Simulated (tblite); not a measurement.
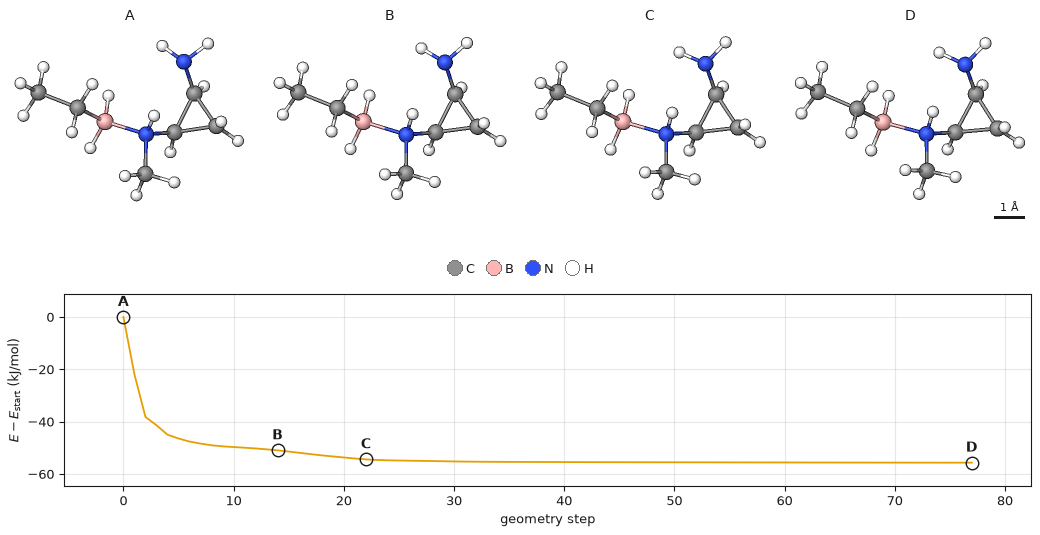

Frames of a relaxation of C6H17BN2, marked on the history of the run. The picture is a ball-and-stick view, seen at a tilt.

Theory: tblite 0.8.0, GFN2-xTB geometry optimisation, gas phase. 

> What happens along the run?

After 77 geometry steps the energy has fallen by 55.6 kJ/mol. An H atom moves most after the best rigid fit: 0.39 Å. By element the largest moves are H 0.39 Å, B 0.17 Å, N 0.15 Å, C 0.14 Å. Some distances before and after: B–N 1.567 → 1.655 Å, C–H 1.117 → 1.079 Å, H–N 1.058 → 1.021 Å, C–N 1.479 → 1.443 Å. Bond angles that change, for instance: H–C–H 121.5° → 114.4°, C–N–H 111.7° → 106.0°, C–B–N 111.9° → 106.6°. From step 0 to 14: an H atom moves most (0.16 Å), energy −50.9 kJ/mol. From step 14 to 22: an H atom moves most (0.22 Å), energy −3.44 kJ/mol. From step 22 to 77: an H atom moves most (0.11 Å), energy −1.26 kJ/mol.

| step | E − E(0), kJ/mol |
| --- | --- |
| 0 | 0.00 |
| 1 | -21.89 |
| 2 | -38.16 |
| 3 | -41.35 |
| 4 | -44.95 |
| 5 | -46.41 |
| 6 | -47.58 |
| 7 | -48.35 |
| 8 | -49.00 |
| 9 | -49.40 |
| 10 | -49.68 |
| 14 | -50.94 |
| 17 | -52.39 |
| 21 | -54.05 |
| 24 | -54.74 |
| 28 | -55.02 |
| 31 | -55.23 |
| 35 | -55.34 |
| 38 | -55.39 |
| 42 | -55.44 |
| 45 | -55.46 |
| 49 | -55.49 |
| 52 | -55.51 |
| 56 | -55.54 |
| 59 | -55.56 |
| 63 | -55.58 |
| 66 | -55.60 |
| 70 | -55.62 |
| 73 | -55.63 |
| 77 | -55.64 |

Cost: the GFN2-xTB geometry optimisation behind this (26 atoms in its input) took 0.74 s of wall time on one thread of Arm Neoverse V1, with a peak memory of 0.18 GiB. The host was shared with other jobs.
